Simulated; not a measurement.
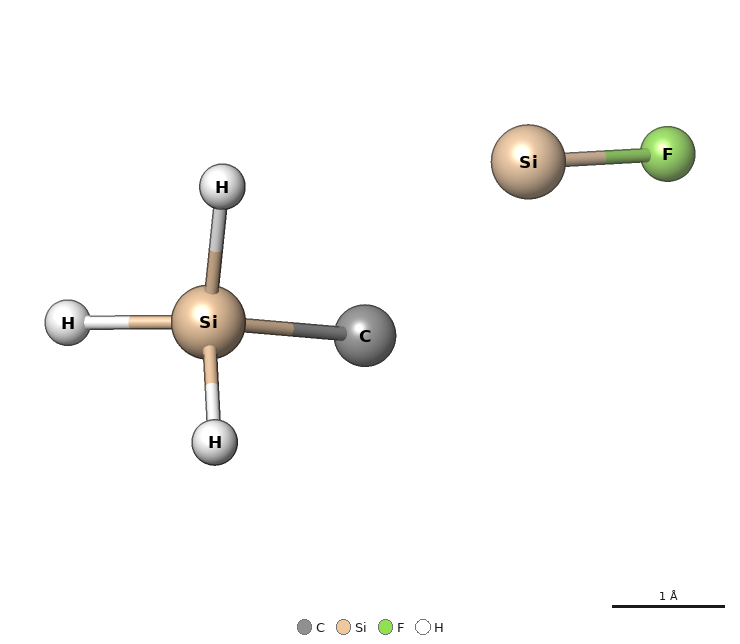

Starting geometry of the run.

The calculation was set up as follows.

```yaml
crystal:
  periodic: [false, false, false]
  atoms:
    - {symbol: C, position_ang: [-0.521203, -0.638271, 0.347486]}
    - {symbol: Si, position_ang: [-0.572725, 1.163355, -0.215312]}
    - {symbol: Si, position_ang: [1.289233, -1.784280, 0.217819]}
    - {symbol: F, position_ang: [1.520411, -3.309971, 0.641915]}
    - {symbol: H, position_ang: [-1.503956, 1.333729, -1.273699]}
    - {symbol: H, position_ang: [-0.924596, 2.017609, 0.863037]}
    - {symbol: H, position_ang: [0.712620, 1.542375, -0.685025]}
basis:
  gaussian: {orbitals: def2-SVP}
hamiltonian: {xc: pbe, dispersion: d4}
relax: {f_tol: 0.03, max_steps: 250}
```

Command:

```sh
dft run in.yaml --threads 2 --pin off --events-out ev --progress --plain --max-ram 4352MiB
```

Output (its end):

```
872 factors; their error is unknown
mean field -19535.09044077 eV, -717.9013323383 hartree, gradient 1.2e-5 eV, S^2 0.000000; 1 other end points of the search recorded, 0 dependent functions left out
the calculation of the forces begins
reference -19535.09047378 eV, -717.9013335517 hartree; 23, 23 occupied and 56, 56 virtual orbitals, 872 factors
Total energy: -19535.24189491 eV, -717.9068981754 hartree
Atom 0 at     0.090015    -0.488312     0.464089 Å, force    -0.000073    -0.000968     0.015332 eV/Å
Atom 1 at    -0.436052     1.133872    -0.238711 Å, force     0.012132    -0.015971     0.000231 eV/Å
Atom 2 at     0.882051    -1.899368     0.001734 Å, force    -0.004954     0.005028    -0.003442 eV/Å
Atom 3 at     1.301016    -3.279011     0.768338 Å, force     0.002348    -0.008033    -0.001233 eV/Å
Atom 4 at    -1.492580     1.041743    -1.307935 Å, force    -0.006763     0.002010    -0.006212 eV/Å
Atom 5 at    -1.041063     1.830751     0.958545 Å, force    -0.004641     0.003750     0.000491 eV/Å
Atom 6 at     0.696397     1.984871    -0.749839 Å, force     0.001951     0.014183    -0.005167 eV/Å
Dipole moment:     0.084287    -0.063665    -0.175649 e Å
```

Cost: the run behind this (7 atoms in its input) took 16 s of wall time on 2 threads of Intel Xeon Platinum 8375C. The host was shared, and the program was a development build.
